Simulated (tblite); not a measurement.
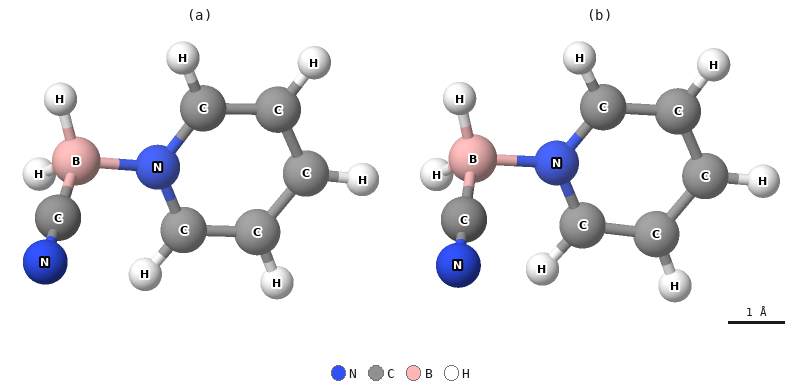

The structure of C6H7BN2 before (left) and after (right) a relaxation, at one scale.

The picture is a ball-and-stick view, seen at a tilt.

The calculation used GFN2-xTB geometry optimisation, gas phase (tblite). 

Q: Describe what moved and what it gained.

A: An N atom moves most after the best rigid fit: 0.25 Å. Largest moves by element: N 0.25 Å, C 0.12 Å, H 0.11 Å, B 0.08 Å. Among the contacts that change: C–N 1.362 → 1.329 Å, B–N 1.533 → 1.565 Å, C–N 1.176 → 1.148 Å, B–C 1.529 → 1.556 Å. Among the angles between lasting bonds that change: H–B–H 106.0° → 113.8°, C–B–N 110.8° → 104.2°, N–C–H 121.9° → 116.2°. Over 50 geometry steps the energy falls by 24.3 kJ/mol. Cost: 0.52 s on 1 thread of Arm Neoverse N1, with other jobs on the host.
